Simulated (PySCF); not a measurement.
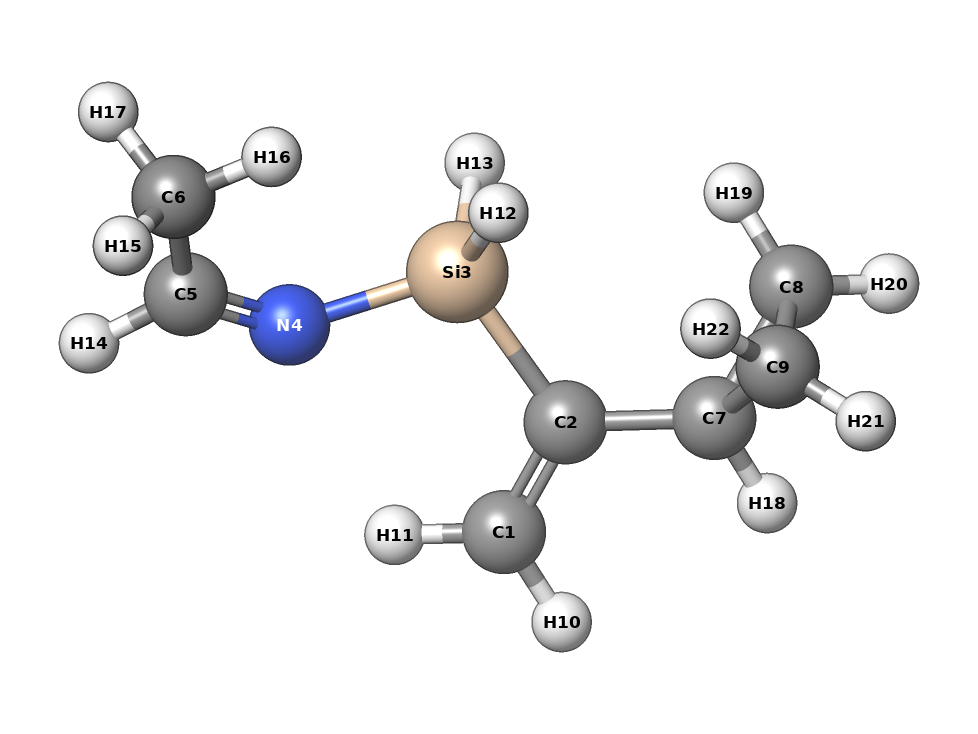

Computed geometry: PBE0-D3(BJ)/def2-SVP optimisation. No frequency run is at hand to confirm it as a minimum. Method: delta-SCF UKS SCAN, pcX-2 on the ionised atom, pcseg-1 elsewhere, spin-free X2C (PySCF 2.14.0).

Give the core-electron binding energies (to vacuum; p and d levels without spin–orbit splitting) of C1 1s, C2 1s, Si3 1s, Si3 2p, N4 1s, C5 1s, C6 1s, C7 1s, C8 1s.

```
atom  level  binding energy (eV)
  C1     1s                289.4
  C2     1s                289.7
 Si3     1s               1846.3
 Si3     2p                106.6
  N4     1s                403.8
  C5     1s                291.9
  C6     1s                291.0
  C7     1s                290.5
  C8     1s                290.4
```

The PySCF run behind this (22 atoms in its input) needed 3.2 min of wall time on one thread of Arm Neoverse V2, with a peak memory of 0.84 GiB. The host was shared, so the time is rough.
